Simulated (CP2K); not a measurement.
# CH7AlSn (SMILES [CH3][AlH][SnH3]): GFN2-xTB

What is the energy change on altering one bond length of CH7AlSn at GFN2-xTB? 

The results are computed with CP2K 2026.2.

2 further runs of the same task are left out: 2 set aside as unsound or not needed.

## Step 1: The molecule

CH7AlSn has 10 atoms, charge 0, and is taken as a singlet. As SMILES, `[CH3][AlH][SnH3]`. The shape comes from GFN2-xTB, which is rough for such elements, and wasn't checked as a minimum.

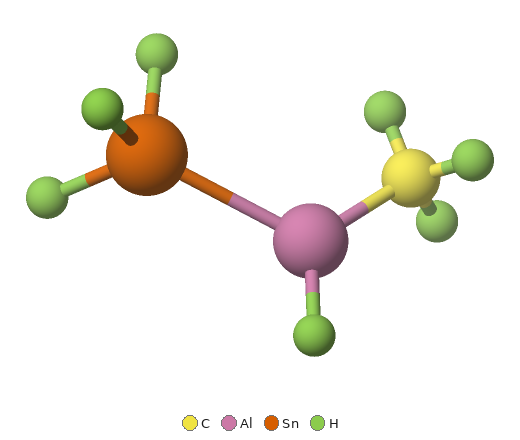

The structure, seen from a chosen angle (carbon yellow, aluminium pink, tin orange, hydrogen green).

## Step 2: Energy and forces at GFN2-xTB

Input file qs.inp:

```
&GLOBAL
    PROJECT_NAME qs
    RUN_TYPE ENERGY_FORCE
    PRINT_LEVEL MEDIUM
&END GLOBAL
&FORCE_EVAL
    METHOD QS
    &DFT
        CHARGE 0
        MULTIPLICITY 1
        &QS
            METHOD XTB
            EPS_DEFAULT 1.0E-10
            &XTB
                GFN_TYPE TBLITE
                &TBLITE
                    METHOD GFN2
                &END TBLITE
                CHECK_ATOMIC_CHARGES F
            &END XTB
        &END QS
        ! no periodic images
        &POISSON
            PERIODIC NONE
            POISSON_SOLVER ANALYTIC
        &END POISSON
        &SCF
            SCF_GUESS ATOMIC
            EPS_SCF 1.0E-07
            MAX_SCF 150
            ADDED_MOS 2
            &DIAGONALIZATION
                ALGORITHM STANDARD
            &END DIAGONALIZATION
            &MIXING
                METHOD DIRECT_P_MIXING
                ALPHA 0.4
            &END MIXING
            &SMEAR ON
                METHOD FERMI_DIRAC
                ELECTRONIC_TEMPERATURE [K] 300
            &END SMEAR
        &END SCF
        &PRINT
            &MOMENTS
                PERIODIC F
                REFERENCE COM
                MAX_MOMENT 1
            &END MOMENTS
            &MO ON
                ENERGIES T
                OCCUPATION_NUMBERS T
                NDIGITS 6
                &EACH
                    QS_SCF 0
                &END EACH
                ADD_LAST NUMERIC
            &END MO
            &HIRSHFELD OFF
            &END HIRSHFELD
        &END PRINT
    &END DFT
    ! structure
    &SUBSYS
        &CELL
            ABC [angstrom] 12.9 13.1 12.7
            PERIODIC NONE
        &END CELL
        &COORD
            C     -1.356240     1.217060    -0.810510
            Al     0.242700     0.086890    -1.058070
            Sn     1.170620    -1.144140     1.069550
            H     -1.175440     2.271530    -1.052840
            H     -1.699530     1.186370     0.233150
            H     -2.203650     0.901680    -1.431570
            H      1.050990    -0.187230    -2.345280
            H      1.164070    -2.816200     1.257240
            H      0.153730    -0.730000     2.358180
            H      2.652760    -0.785960     1.780160
        &END COORD
        &TOPOLOGY
            &CENTER_COORDINATES
            &END CENTER_COORDINATES
        &END TOPOLOGY
    &END SUBSYS
    &PRINT
        &FORCES ON
        &END FORCES
    &END PRINT
&END FORCE_EVAL
```

Launch:

```sh
OMP_NUM_THREADS=1 cp2k.psmp qs.inp > qs.out
```

Standard output:

```text
CP2K| version string:                                       CP2K version 2026.2
[...]
 GLOBAL| Method name                                                        CP2K
[...]
 GLOBAL| Run type                                                   ENERGY_FORCE
[...]
                             - Atoms:                                         10
[...]
                             - Spherical basis functions:                     29
[...]
 Number of electrons:                                                         18
[...]
  *** SCF run converged in    23 steps ***
[...]
  Fermi energy:                                                -0.28160715719150
[...]
 TB_DIPOLE| Moment [Debye]         -1.68442916       1.59758098      -1.35246871
 TB_DIPOLE| Derivative [a.u.]       0.00000000       0.00000000       0.00000000
[...]
 ENERGY| Total FORCE_EVAL ( QS ) energy [hartree]             -8.837450027602276
 FORCES| Atomic forces [hartree/bohr]
 FORCES|   Atom     x               y               z               |f|
 FORCES|      1  4.69432674E-05 -1.24694337E-04  8.31576518E-05   1.57059044E-04
 FORCES|      2  6.21766336E-05  4.93620937E-05 -6.92391570E-05   1.05340452E-04
 FORCES|      3 -4.18685382E-05 -7.26818572E-05  9.74981063E-05   1.28613792E-04
 FORCES|      4 -4.91534638E-05  1.38551259E-05  3.25452295E-05   6.05575716E-05
 FORCES|      5  1.31094350E-05  3.75407582E-05 -6.75528426E-05   7.83871952E-05
 FORCES|      6 -1.23436054E-05  3.17642540E-05  1.56415015E-05   3.74965197E-05
 FORCES|      7 -4.70676102E-05  5.82815679E-06 -7.72019804E-06   4.80513142E-05
 FORCES|      8 -3.86894738E-05  1.59921409E-06  1.60868541E-05   4.19311309E-05
 FORCES|      9  2.78457902E-05  1.45230125E-05 -1.40022892E-04   1.43501624E-04
 FORCES|     10  3.90475652E-05  4.29035793E-05  3.96057461E-05   7.02427547E-05
 FORCES| Sum    -5.29700524E-17 -2.81214938E-17 -5.64462756E-17
 FORCES| Total atomic force                                       8.23579194E-17
[...]
```

It took 0.44 s on 1 thread of Arm Neoverse N1, shared host; peak memory 0.14 GiB.

## Step 3: The distorted shape at the same level

Input file molecule.inp:

```
&FORCE_EVAL
   METHOD Quickstep
   &DFT
      ! Quickstep
      &QS
         METHOD XTB
         EPS_DEFAULT 1.0E-10
         &XTB
            GFN_TYPE TBLITE
            &TBLITE
               METHOD GFN2
            &END
            CHECK_ATOMIC_CHARGES F
         &END
      &END
      &POISSON
         PERIODIC NONE
         POISSON_SOLVER ANALYTIC
      &END
      ! SCF settings
      &SCF
         SCF_GUESS ATOMIC
         EPS_SCF 1.0E-07
         MAX_SCF 150
         ADDED_MOS 2
         &DIAGONALIZATION
            ALGORITHM STANDARD
         &END
         &MIXING
            METHOD DIRECT_P_MIXING
            ALPHA 0.4
         &END
         &SMEAR ON
            METHOD FERMI_DIRAC
            ELECTRONIC_TEMPERATURE [K] 300
         &END
      &END
      &PRINT
         &MOMENTS
            PERIODIC F
            REFERENCE COM
            MAX_MOMENT 1
         &END
         &MO ON
            ENERGIES T
            OCCUPATION_NUMBERS T
            NDIGITS 6
            &EACH
               QS_SCF 0
            &END
            ADD_LAST NUMERIC
         &END
         &HIRSHFELD OFF
         &END
      &END
   &END
   ! atoms, cell and kinds
   &SUBSYS
      ! box in angstrom
      &CELL
         ABC 14.3 13.1 12.8
         PERIODIC NONE
      &END
      &COORD
         C     -2.838363     0.858884    -1.521112
         Al    -1.239423    -0.271286    -1.768672
         Sn    -0.311503    -1.502316     0.358948
         H     -2.657563     1.913354    -1.763442
         H     -3.181653     0.828194    -0.477452
         H     -3.685773     0.543504    -2.142172
         H     -0.431133    -0.545406    -3.055882
         H     -0.318053    -3.174376     0.546638
         H     -1.328393    -1.088176     1.647578
         H      2.652760    -0.785960     1.780160
      &END
      &TOPOLOGY
         &CENTER_COORDINATES
         &END
      &END
   &END
   ! extra output
   &PRINT
      &FORCES ON
      &END
   &END
&END

&GLOBAL
   PROJECT_NAME molecule
   RUN_TYPE ENERGY_FORCE
   PRINT_LEVEL MEDIUM
&END
```

Launch:

```sh
OMP_NUM_THREADS=1 cp2k.psmp -i molecule.inp > molecule.out 2>&1
```

Standard output:

```text
CP2K| version string:                                       CP2K version 2026.2
[...]
 GLOBAL| Method name                                                        CP2K
[...]
 GLOBAL| Run type                                                   ENERGY_FORCE
[...]
 GENERATE| WARNING:: No connections detected for Hydrogen - Atom Nr:        10 !
 GENERATE|  Preliminary Number of Bonds generated:                             0
 GENERATE|  Achieved consistency in connectivity generation.
[...]
                             - Atoms:                                         10
[...]
                             - Spherical basis functions:                     29
[...]
 Number of electrons:                                                         18
[...]
  *** SCF run converged in    29 steps ***
[...]
  Fermi energy:                                                -0.33201084679219
[...]
 TB_DIPOLE| Moment [Debye]         -4.55098595       1.31181170      -3.05430251
 TB_DIPOLE| Derivative [a.u.]       0.00000000       0.00000000       0.00000000
[...]
 ENERGY| Total FORCE_EVAL ( QS ) energy [hartree]             -8.746157088586948
 FORCES| Atomic forces [hartree/bohr]
 FORCES|   Atom     x               y               z               |f|
 FORCES|      1 -2.47732193E-03  1.55890131E-03 -2.81768861E-04   2.94052562E-03
 FORCES|      2 -1.55173197E-03  3.12765311E-04 -8.23990261E-04   1.78455994E-03
 FORCES|      3  3.38920835E-02  1.38797854E-02  3.01999286E-03   3.67483622E-02
 FORCES|      4  2.80377116E-04  1.04696537E-04  2.80166007E-05   3.00595446E-04
 FORCES|      5  1.55977643E-05  1.96097846E-04  1.74852165E-04   2.63193722E-04
 FORCES|      6  1.13984146E-04 -2.44020510E-04  5.95572601E-06   2.69395371E-04
 FORCES|      7  9.29877507E-04 -4.53399590E-04 -1.06357067E-03   1.48372031E-03
 FORCES|      8 -3.30337775E-03 -1.18462419E-02  1.70120655E-03   1.24153073E-02
 FORCES|      9 -8.63018921E-03  7.57079538E-04  7.04771641E-03   1.11679739E-02
 FORCES|     10 -1.92692992E-02 -4.26566398E-03 -9.80841051E-03   2.20387544E-02
 FORCES| Sum     9.02056208E-17  5.72458747E-17 -3.64291930E-17
 FORCES| Total atomic force                                       1.12877058E-16
[...]
```

Run time: 0.44 s. Hardware: 1 thread of Arm Neoverse N1, shared host; peak memory 0.14 GiB.

## Step 4: Outcome

Level: GFN2-xTB.

| quantity | value |
| --- | --- |
| first shape: total energy | -8.83745 Eh |
| first shape: dipole moment (from atomic charges alone) | 2.69 D |
| first shape: HOMO energy | -10.40 eV |
| first shape: LUMO energy | -6.77 eV |
| first shape: HOMO–LUMO gap | 3.64 eV |
| first shape: largest force on an atom | 0.008 eV/Å |
| distorted shape: total energy | -8.74616 Eh |
| distorted shape: dipole moment (from atomic charges alone) | 5.64 D |
| distorted shape: HOMO energy | -9.35 eV |
| distorted shape: LUMO energy | -8.72 eV |
| distorted shape: HOMO–LUMO gap | 0.63 eV |
| distorted shape: largest force on an atom | 1.890 eV/Å |
| energy change with the Sn3–H10 bond stretched from 1.682 to 3.365 Å | 2.484 eV |

**Reading.** One bond (distorted shape) is far stretched, which a spin-restricted single reference describes badly. With the Sn3–H10 bond stretched from 1.682 to 3.365 Å the energy rises by 2.48 eV (57 kcal/mol). A restricted reference can't describe the breaking bond well at this length. The dipole (first shape) comes from point charges on the atoms alone, without atomic dipoles, so it is partial. The dipole (distorted shape) comes from point charges on the atoms alone, without atomic dipoles, so it is partial.
